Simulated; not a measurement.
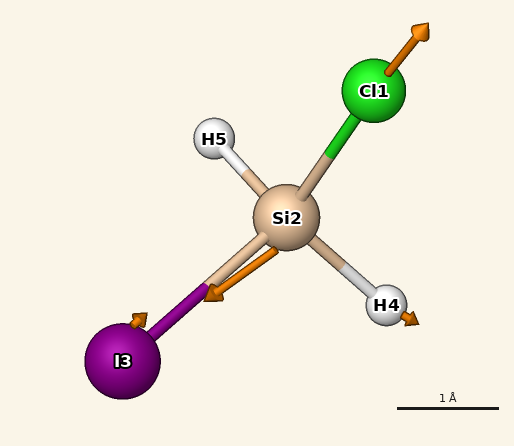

Arrows show the forces on the atoms, 0.9 Å of arrow for 1 eV/Å; forces under a tenth of the largest aren't drawn. Level of theory: r2SCAN-D4/def2-TZVPP.

Q: On which atom is the force largest, and how large is it?

A: On Si2: 1.10 eV/Å.

Q: Which bond do the forces act along most?

A: Cl1–Si2, now 1.997 Å: the forces push its atoms apart, so a first step downhill lengthens it.

List the force components in the frame of the picture (x right, y up, z towards the viewer), in eV/Å.

| atom | Fx | Fy | Fz |
| --- | --- | --- | --- |
| Cl1 | 0.46 | 0.57 | 0.62 |
| Si2 | −0.81 | −0.58 | −0.46 |
| I3 | 0.17 | 0.15 | −0.11 |
| H4 | 0.19 | −0.11 | −0.05 |
| H5 | −0.01 | −0.03 | 0.00 |

The r2SCAN-D4/def2-TZVPP run behind this (5 atoms in its input) took 1.1 s of wall time on 4 threads (processor not recorded). The program was a development build.
